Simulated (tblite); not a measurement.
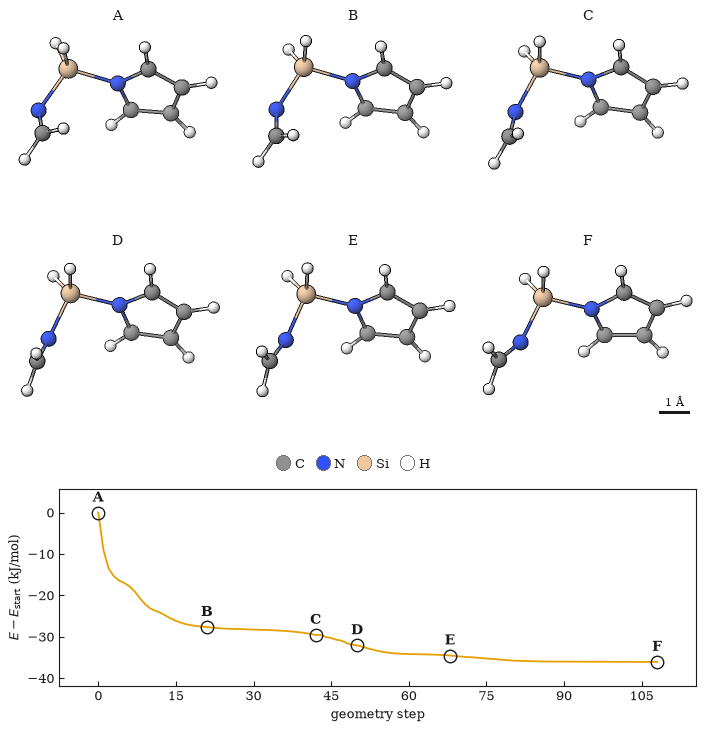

Frames of a relaxation of C5H8N2Si, marked on the history of the run. Style: ball-and-stick. Shown at a tilt.

These are results of tblite, GFN2-xTB geometry optimisation, gas phase, not measurements. 

Describe the path.

Over 108 geometry steps the energy falls by 36.1 kJ/mol. The atom that moves furthest after the best rigid fit is an H atom (1.56 Å). Largest moves by element: H 1.56 Å, N 0.54 Å, C 0.47 Å, Si 0.28 Å. Near-neighbour distances that change, for instance: C–N 1.290 → 1.246 Å, N–Si 1.781 → 1.746 Å, N–Si 1.748 → 1.720 Å, C–C 1.386 → 1.361 Å. Among the angles between lasting bonds that change: C–N–Si 115.9° → 136.3°, N–Si–H 108.3° → 120.1°, N–Si–N 109.1° → 103.2°. Among other motions, torsion angles change about N–Si by about 60°. From step 0 to 21: an H atom moves most (0.37 Å), energy −27.7 kJ/mol. From step 21 to 42: an H atom moves most (0.38 Å), energy −1.89 kJ/mol. From step 42 to 50: an H atom moves most (0.42 Å), energy −2.51 kJ/mol. From step 50 to 68: an H atom moves most (0.33 Å), energy −2.46 kJ/mol. From step 68 to 108: an H atom moves most (0.32 Å), energy −1.56 kJ/mol.

```tsv
step	E − E(0), kJ/mol
0	0.00
1	-9.06
2	-13.52
3	-15.36
4	-16.39
5	-16.98
6	-17.78
7	-18.99
8	-20.61
9	-22.07
10	-23.11
15	-26.14
20	-27.53
25	-28.05
31	-28.28
36	-28.58
41	-29.30
46	-30.70
51	-32.39
56	-33.83
62	-34.21
67	-34.42
72	-34.93
77	-35.41
82	-35.83
87	-35.98
93	-36.01
98	-36.02
103	-36.05
108	-36.07
```

The GFN2-xTB geometry optimisation behind this (16 atoms in its input) needed 0.76 s (wall time) on one thread of Arm Neoverse V1, with a peak memory of 0.18 GiB. The host was shared, so the time is rough.
